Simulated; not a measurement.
Geometry relaxation, with input and output: MgO (part 1 of 2)

System: MgO (slab, 4 atoms in the cell).
Method: DFT PBE+D3(BJ), scalar-relativistic, plane waves, PAW, PAW set soft_1, no spin polarisation.

The input holds or restrains some coordinates. Forces given for the steps count only the free coordinates.

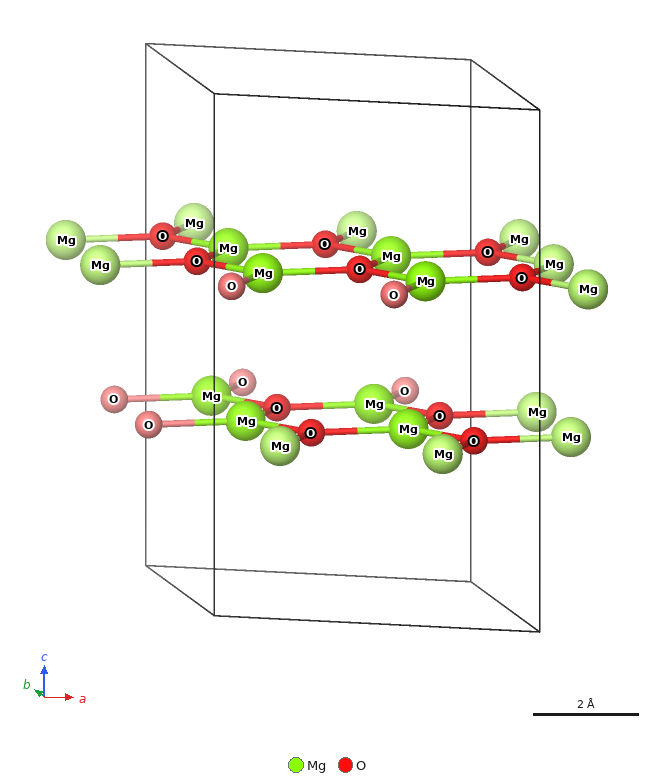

**Figure 1.** The structure as given in the input (ball-and-stick view of the 2 × 2 repeat of the cell, with the vacuum cut short, seen slightly off an axis; neighbours outside the cell are drawn fainter). An atom can appear more than once, as a periodic image. Near neighbours in the periodic cell (some may lie outside the picture): Mg has 3 O at 1.90 Å; O has 3 Mg at 1.90 Å.

**Input**
```yaml
crystal:
  lattice:
    - [3.2945171183, 0.0, 0.0]
    - [-1.6472585592, 2.8531355176, 0.0]
    - [0.0, 0.0, 17.5]
  atoms:
    - { symbol: Mg, position: [0.3333333333, 0.6666666667, 0.2571428571] }
    - { symbol: O, position: [0.6666666667, 0.3333333333, 0.2562643748] }
    - { symbol: Mg, position: [0.3333333333, 1.1666666667, 0.4351009003] }
    - { symbol: O, position: [0.0, 1.5, 0.4359714621] }
basis:
  ecutwfc: 420
kpoints:
  mp_grid: { grid: [9, 9, 1] }
hamiltonian:
  xc: pbe
  pseudopotentials: { kind: paw, paw: { folder: soft_1 } }
  dispersion: d3bj
scf:
  occupations: { method: gaussian, width: 0.05 }
output:
  forces: true
  eigenvalues: true
relax:
  adjacent_minimum: "off"
  f_tol: 0.003
  max_steps: 20
  constraints: [{ site: 0 }, { sites: [1, 2, 3], fix: xy }]
efield:
  axis: 3
  dipole_correction: true
  ramp_width: 0.04
```

Launch command:
```bash
dft run input.yaml --threads 1 --pin off --max-ram 3072MiB --backend cpu --events-out ev --progress --plain --runs-dir out
```

**What the program printed**
```
Engine: dft, aarch64-unknown-linux-gnu
Pseudopotentials: kind: paw
Pseudopotential: Mg, paw, valence charge 10, recommended cutoff 420 eV (normal), [file]
Pseudopotential: O, paw, valence charge 6, recommended cutoff 420 eV (normal), [file]
Functional definition: PBE
  parameter kappa = 0.804
  parameter beta = 0.06672455060314922
  exchange = pbe_x(kappa = kappa, mu = beta*pi^2/3)
  correlation = pbe_c(beta = beta)
Crystal: 4 atoms, lattice volume = 164.495 Å³
Basis set: ecut = 420 eV, 3287 PW (Γ), exchange–correlation on 48×48×240 points (8 copies of the dense FFT grid, shifted against one another)
Bands: 20, of which v1, the nominal top of the filled ones, is band 16 counted from 1 (15 counted from 0)
Symmetry: 2 space group operations
Space group: Cm (ITA 8), of the structure as read, at distance tolerance 5.5e-5 Å
k-points: 25 of 81 (time reversal used)
Non-local potential: Mg, projectors of the file, l = 0: 3, l = 1: 2, l = 2: 1
Non-local potential: O, projectors of the file, l = 0: 2, l = 1: 2, l = 2: 1
PAW form: soft (Blöchl's): semilocal exchange-correlation on the pseudo side does not see the compensation charge
PAW one-centre angular grid: Mg, 110 points (default); XC on 64 Gauss nodes
PAW one-centre angular grid: O, 110 points (default); XC on 64 Gauss nodes
Initial density: superposition of atomic densities (neutral atoms: chi_scale 0, normalization atom)
Initial wavefunctions: pseudopotential atomic-orbital guess
Functional: x = pbe(κ = 0.804, μ = 0.2195149727645171), c = pbe(β = 0.06672455060314922)
SCF iter   1: F=—  HF=-4992.997259 eV  |F-HF|=—  |Δ(HF+E_count)|=         —  Δρ=1.03e-1  dr2=2.06e1  ethr=3.10e-3  p=-0.000 e·Å  D=-8.83e-7 V/Å  ΔV_dip=0.00 eV  dr2_dipole=2.51e-8  V_vac-E_F(+/−)=9.21/9.21 eV  ⟨swp⟩=6.7  Hψ=2672  notcnv=0
efield: sawtooth ramp at fractional position 0.8261 (placed from the atoms, in the widest stretch of the axis that holds none; the zero of the levels goes with the place), width 0.0400; the density the first Hamiltonian is built on has a dipole p = -0.000 e·Å; the dipole correction subtracts the counter field D = -8.83e-7 V/Å, which shifts the + side's vacuum level by +0.00 eV against the − side's; the planar-averaged density in the ramp window peaks in size at 1.9e-6 e/Å³
preconditioner: auto → none  [insulator: Δε(μ)=6.102 eV  Ē_g=15.085 eV  σ=0.050 eV  W_gap=1.00  n_scr=10 (ndim 8)  ℏωp=11.6 eV  f_vac=0.581  D(μ)=0.00/eV (n_scr^D=0)  ε∞_Penn≈1.6]
SCF iter   2: F=—  HF=-4989.053084 eV  |F-HF|=—  |Δ(HF+E_count)|=    3.94e0  Δρ=8.99e-2  dr2=8.51e0  ethr=3.10e-3  p=0.000 e·Å  D=1.17e-4 V/Å  ΔV_dip=-0.00 eV  dr2_dipole=6.44e-8  V_vac-E_F(+/−)=3.57/3.57 eV  ⟨swp⟩=4.0  Hψ=1380  notcnv=0
SCF iter   3: F=—  HF=-4987.091729 eV  |F-HF|=—  |Δ(HF+E_count)|=    1.96e0  Δρ=1.45e-2  dr2=4.04e-1  ethr=3.10e-3  p=0.000 e·Å  D=1.31e-5 V/Å  ΔV_dip=-0.00 eV  dr2_dipole=1.97e-8  V_vac-E_F(+/−)=5.15/5.15 eV  ⟨swp⟩=3.0  Hψ=1069  notcnv=0
SCF iter   4: F=—  HF=-4987.095135 eV  |F-HF|=—  |Δ(HF+E_count)|=   3.41e-3  Δρ=9.49e-3  dr2=3.07e-1  ethr=1.26e-3  p=0.000 e·Å  D=4.85e-4 V/Å  ΔV_dip=-0.01 eV  dr2_dipole=8.86e-7  V_vac-E_F(+/−)=2.89/2.90 eV  ⟨swp⟩=4.4  Hψ=1106  notcnv=0
SCF iter   5: F=—  HF=-4987.044692 eV  |F-HF|=—  |Δ(HF+E_count)|=   5.04e-2  Δρ=6.20e-3  dr2=1.14e-1  ethr=9.60e-4  p=0.000 e·Å  D=1.83e-4 V/Å  ΔV_dip=-0.00 eV  dr2_dipole=5.90e-8  V_vac-E_F(+/−)=3.34/3.34 eV  ⟨swp⟩=2.4  Hψ=713  notcnv=0
SCF iter   6: F=—  HF=-4987.017729 eV  |F-HF|=—  |Δ(HF+E_count)|=   2.70e-2  Δρ=1.65e-3  dr2=8.31e-3  ethr=3.56e-4  p=0.000 e·Å  D=2.45e-4 V/Å  ΔV_dip=-0.00 eV  dr2_dipole=1.51e-7  V_vac-E_F(+/−)=3.78/3.78 eV  ⟨swp⟩=3.1  Hψ=767  notcnv=0
SCF iter   7: F=—  HF=-4987.015613 eV  |F-HF|=—  |Δ(HF+E_count)|=   2.12e-3  Δρ=2.10e-4  dr2=1.25e-4  ethr=2.60e-5  p=-0.000 e·Å  D=-3.04e-4 V/Å  ΔV_dip=0.01 eV  dr2_dipole=8.23e-7  V_vac-E_F(+/−)=3.94/3.93 eV  ⟨swp⟩=2.3  Hψ=758  notcnv=0
SCF iter   8: F=—  HF=-4987.015723 eV  |F-HF|=—  |Δ(HF+E_count)|=   1.10e-4  Δρ=1.06e-4  dr2=2.21e-5  ethr=3.90e-7  p=0.000 e·Å  D=5.46e-4 V/Å  ΔV_dip=-0.01 eV  dr2_dipole=1.34e-6  V_vac-E_F(+/−)=3.95/3.96 eV  ⟨swp⟩=2.0  Hψ=698  notcnv=0
SCF iter   9: F=—  HF=-4987.015718 eV  |F-HF|=—  |Δ(HF+E_count)|=   5.41e-6  Δρ=1.36e-5  dr2=5.66e-7  ethr=6.92e-8  p=0.000 e·Å  D=8.49e-5 V/Å  ΔV_dip=-0.00 eV  dr2_dipole=1.41e-10  V_vac-E_F(+/−)=3.95/3.95 eV  ⟨swp⟩=2.0  Hψ=651  notcnv=0
SCF iter  10: F=-4987.015718 eV  HF=-4987.015718 eV  |F-HF|=5.58e-10  |Δ(HF+E_count)|=   1.13e-7  Δρ=3.75e-6  dr2=1.21e-8  ethr=7.03e-10  p=0.000 e·Å  D=5.54e-5 V/Å  ΔV_dip=-0.00 eV  dr2_dipole=1.52e-9  V_vac-E_F(+/−)=3.95/3.96 eV  ⟨swp⟩=8.3  Hψ=2713  notcnv=0
SCF 1 converged in 10 iterations: F = -4987.015718 eV  dr2 = 1.21e-8
  greatest PAW one-centre occupation: 1.000 electrons in one spin orbital (limit 2), on the Mg atom at site 2 (counted from 0), in its partial waves of l = 1
relax step   1: F+E_penalty+E_count = -4987.01571776 eV  Δ(F+E_penalty+E_count) = +0.000e0 eV  max|allowed force component| = 9.336e-2 eV/Å  Δτ_max = 0.0000 Å  (10 SCF iters, dr2 threshold 2.25e-7 eV, accepted)
Initial density: handed on by an earlier stage of this run
Initial wavefunctions: those handed on with the density
iter 1 solved again at ethr=7.65e-4 eV; its pass at ethr=3.10e-3 eV (dr2=2.45e-1 eV) is discarded
SCF iter   1: F=—  HF=-4987.084341 eV  |F-HF|=—  |Δ(HF+E_count)|=         —  Δρ=9.38e-3  dr2=2.46e-1  ethr=7.65e-4  p=0.000 e·Å  D=7.76e-5 V/Å  ΔV_dip=-0.00 eV  dr2_dipole=2.98e-3  V_vac-E_F(+/−)=3.93/3.94 eV  ⟨swp⟩=1.0  Hψ=2598  notcnv=0
efield: sawtooth ramp at fractional position 0.8261 (handed on by an earlier solve), width 0.0400; the density the first Hamiltonian is built on has a dipole p = 0.000 e·Å; the dipole correction subtracts the counter field D = 7.76e-5 V/Å, which shifts the + side's vacuum level by -0.00 eV against the − side's; the planar-averaged density in the ramp window peaks in size at 1.0e-5 e/Å³
preconditioner: auto → none  [insulator: Δε(μ)=2.867 eV  Ē_g=11.524 eV  σ=0.050 eV  W_gap=1.00  n_scr=10 (ndim 8)  ℏωp=11.6 eV  f_vac=0.646  D(μ)=0.00/eV (n_scr^D=0)  ε∞_Penn≈2.0]
SCF iter   2: F=—  HF=-4987.027190 eV  |F-HF|=—  |Δ(HF+E_count)|=   5.72e-2  Δρ=3.70e-3  dr2=2.99e-2  ethr=7.65e-4  p=0.037 e·Å  D=4.05e-2 V/Å  ΔV_dip=-0.71 eV  dr2_dipole=3.37e-3  V_vac-E_F(+/−)=3.24/3.94 eV  ⟨swp⟩=3.0  Hψ=883  notcnv=0
SCF iter   3: F=—  HF=-4987.025871 eV  |F-HF|=—  |Δ(HF+E_count)|=   1.32e-3  Δρ=1.98e-3  dr2=5.54e-3  ethr=9.33e-5  p=0.003 e·Å  D=3.26e-3 V/Å  ΔV_dip=-0.06 eV  dr2_dipole=1.04e-5  V_vac-E_F(+/−)=3.81/3.87 eV  ⟨swp⟩=3.2  Hψ=838  notcnv=0
SCF iter   4: F=—  HF=-4987.027129 eV  |F-HF|=—  |Δ(HF+E_count)|=   1.26e-3  Δρ=1.32e-3  dr2=2.68e-3  ethr=1.73e-5  p=-0.003 e·Å  D=-3.07e-3 V/Å  ΔV_dip=0.05 eV  dr2_dipole=8.50e-6  V_vac-E_F(+/−)=3.93/3.88 eV  ⟨swp⟩=2.0  Hψ=906  notcnv=0
SCF iter   5: F=—  HF=-4987.026939 eV  |F-HF|=—  |Δ(HF+E_count)|=   1.90e-4  Δρ=3.21e-4  dr2=1.19e-4  ethr=8.37e-6  p=-0.003 e·Å  D=-3.10e-3 V/Å  ΔV_dip=0.05 eV  dr2_dipole=1.81e-5  V_vac-E_F(+/−)=3.95/3.90 eV  ⟨swp⟩=2.0  Hψ=683  notcnv=0
SCF iter   6: F=—  HF=-4987.027115 eV  |F-HF|=—  |Δ(HF+E_count)|=   1.76e-4  Δρ=1.25e-4  dr2=2.58e-5  ethr=3.71e-7  p=-0.006 e·Å  D=-6.49e-3 V/Å  ΔV_dip=0.11 eV  dr2_dipole=2.53e-6  V_vac-E_F(+/−)=3.99/3.87 eV  ⟨swp⟩=2.0  Hψ=676  notcnv=0
SCF iter   7: F=—  HF=-4987.027124 eV  |F-HF|=—  |Δ(HF+E_count)|=   9.54e-6  Δρ=3.23e-5  dr2=1.20e-6  ethr=8.05e-8  p=-0.006 e·Å  D=-6.10e-3 V/Å  ΔV_dip=0.11 eV  dr2_dipole=9.92e-9  V_vac-E_F(+/−)=3.98/3.88 eV  ⟨swp⟩=2.0  Hψ=664  notcnv=0
SCF iter   8: F=-4987.027126 eV  HF=-4987.027125 eV  |F-HF|=1.60e-7  |Δ(HF+E_count)|=   1.03e-6  Δρ=1.52e-5  dr2=2.69e-7  ethr=1.70e-9  p=-0.006 e·Å  D=-6.05e-3 V/Å  ΔV_dip=0.11 eV  dr2_dipole=2.38e-9  V_vac-E_F(+/−)=3.99/3.88 eV  ⟨swp⟩=7.8  Hψ=2364  notcnv=0
SCF 2 converged in 8 iterations: F = -4987.027126 eV  dr2 = 2.69e-7
  greatest PAW one-centre occupation: 1.000 electrons in one spin orbital (limit 2), on the Mg atom at site 0 (counted from 0), in its partial waves of l = 1
relax step   2: F+E_penalty+E_count = -4987.02712566 eV  Δ(F+E_penalty+E_count) = -1.141e-2 eV  max|allowed force component| = 4.913e-2 eV/Å  Δτ_max = 0.1906 Å  (8 SCF iters, dr2 threshold 5.45e-7 eV, accepted)
SCF iter   1: F=—  HF=-4987.029201 eV  |F-HF|=—  |Δ(HF+E_count)|=         —  Δρ=1.34e-3  dr2=4.96e-3  ethr=1.51e-4  p=-0.006 e·Å  D=-6.06e-3 V/Å  ΔV_dip=0.11 eV  dr2_dipole=5.07e-4  V_vac-E_F(+/−)=3.98/3.88 eV  ⟨swp⟩=3.6  Hψ=1296  notcnv=0
efield: sawtooth ramp at fractional position 0.8261 (handed on by an earlier solve), width 0.0400; the density the first Hamiltonian is built on has a dipole p = -0.006 e·Å; the dipole correction subtracts the counter field D = -6.06e-3 V/Å, which shifts the + side's vacuum level by +0.11 eV against the − side's; the planar-averaged density in the ramp window peaks in size at 8.7e-6 e/Å³
preconditioner: auto → none  [insulator: Δε(μ)=2.843 eV  Ē_g=11.392 eV  σ=0.050 eV  W_gap=1.00  n_scr=10 (ndim 8)  ℏωp=11.6 eV  f_vac=0.641  D(μ)=0.00/eV (n_scr^D=0)  ε∞_Penn≈2.0]
SCF iter   2: F=—  HF=-4987.027916 eV  |F-HF|=—  |Δ(HF+E_count)|=   1.29e-3  Δρ=3.66e-4  dr2=7.00e-4  ethr=1.55e-5  p=0.010 e·Å  D=1.06e-2 V/Å  ΔV_dip=-0.19 eV  dr2_dipole=3.46e-4  V_vac-E_F(+/−)=3.84/4.02 eV  ⟨swp⟩=2.0  Hψ=941  notcnv=0
SCF iter   3: F=—  HF=-4987.027714 eV  |F-HF|=—  |Δ(HF+E_count)|=   2.02e-4  Δρ=3.31e-4  dr2=1.93e-4  ethr=2.19e-6  p=-0.000 e·Å  D=-2.59e-4 V/Å  ΔV_dip=0.00 eV  dr2_dipole=7.88e-6  V_vac-E_F(+/−)=3.95/3.94 eV  ⟨swp⟩=2.0  Hψ=729  notcnv=0
SCF iter   4: F=—  HF=-4987.027730 eV  |F-HF|=—  |Δ(HF+E_count)|=   1.57e-5  Δρ=2.38e-4  dr2=7.79e-5  ethr=6.04e-7  p=-0.000 e·Å  D=-5.87e-5 V/Å  ΔV_dip=0.00 eV  dr2_dipole=7.26e-9  V_vac-E_F(+/−)=3.95/3.95 eV  ⟨swp⟩=2.0  Hψ=700  notcnv=0
SCF iter   5: F=—  HF=-4987.027829 eV  |F-HF|=—  |Δ(HF+E_count)|=   9.93e-5  Δρ=6.56e-5  dr2=3.27e-6  ethr=2.44e-7  p=-0.000 e·Å  D=-1.97e-4 V/Å  ΔV_dip=0.00 eV  dr2_dipole=1.15e-8  V_vac-E_F(+/−)=3.96/3.95 eV  ⟨swp⟩=2.0  Hψ=651  notcnv=0
SCF iter   6: F=—  HF=-4987.027833 eV  |F-HF|=—  |Δ(HF+E_count)|=   3.09e-6  Δρ=1.33e-5  dr2=3.28e-7  ethr=1.02e-8  p=-0.000 e·Å  D=-4.36e-4 V/Å  ΔV_dip=0.01 eV  dr2_dipole=1.29e-9  V_vac-E_F(+/−)=3.96/3.95 eV  ⟨swp⟩=2.0  Hψ=650  notcnv=0
SCF iter   7: F=-4987.027833 eV  HF=-4987.027833 eV  |F-HF|=1.72e-8  |Δ(HF+E_count)|=   1.50e-7  Δρ=3.26e-6  dr2=1.36e-8  ethr=4.71e-10  p=-0.000 e·Å  D=-4.53e-4 V/Å  ΔV_dip=0.01 eV  dr2_dipole=1.41e-11  V_vac-E_F(+/−)=3.96/3.95 eV  ⟨swp⟩=7.2  Hψ=2266  notcnv=0
SCF 3 converged in 7 iterations: F = -4987.027833 eV  dr2 = 1.36e-8
relax step   3: F+E_penalty+E_count = -4987.02783268 eV  Δ(F+E_penalty+E_count) = -7.070e-4 eV  max|allowed force component| = 6.338e-3 eV/Å  Δτ_max = 0.0253 Å  (7 SCF iters, dr2 threshold 1.51e-7 eV, accepted)
```

Run time: a run of the PBE+D3(BJ) relaxation behind this (4 atoms in its input) needed 61 s of wall time on one thread of Arm Neoverse N1, with a peak memory of 0.37 GiB. The host was shared, and the program was a development build.
